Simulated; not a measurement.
# STM images of two layers of alpha-In₂Te₃ ferroelectric layer

Constant-current images of two layers of alpha-In₂Te₃ ferroelectric layer, simulated with r²SCAN-D4, 18 × 18 k-points in the plane, at a sample bias of −3 V and +3 V. Heights count from the topmost atom.

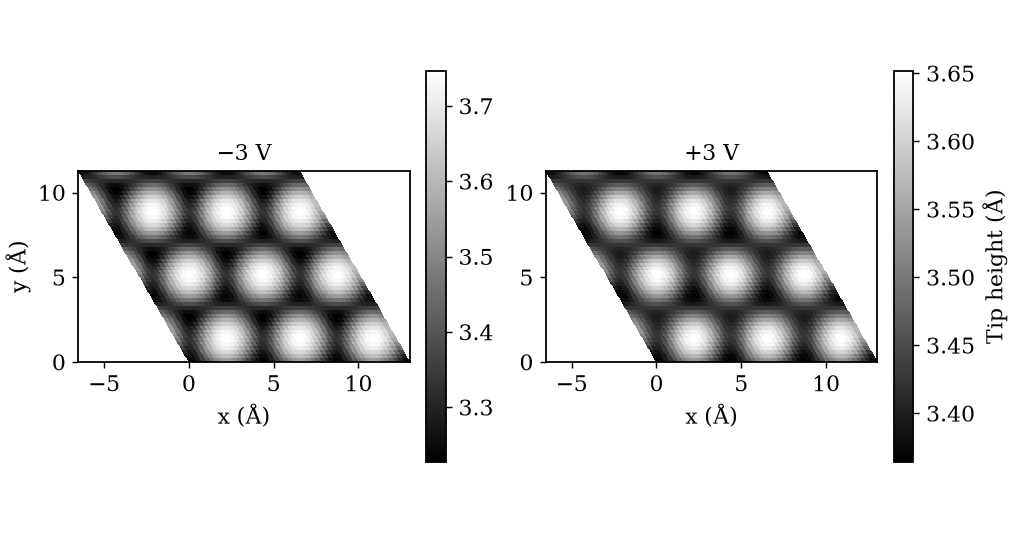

At −3 V, where electrons tunnel out of filled states of the sample, the tip stands highest over a Te atom of the outermost layer, and its height varies by 0.52 Å. At +3 V, where electrons tunnel into empty states of the sample, the tip stands highest over a Te atom of the outermost layer, and its height varies by 0.29 Å. Both polarities show the maximum at the same kind of site. The images rest on the density of states at the tip's centre (Tersoff–Hamann), without a real tip's shape or forces. Whether such a sheet can be made isn't tested here.

Measured cost: 3.9 min on 8 threads of Arm Neoverse N1, shared host (SCF and DOS, r2SCAN-D4, In2Te3, 10 atoms, k-mesh 18×18×1, cutoff 500 eV).
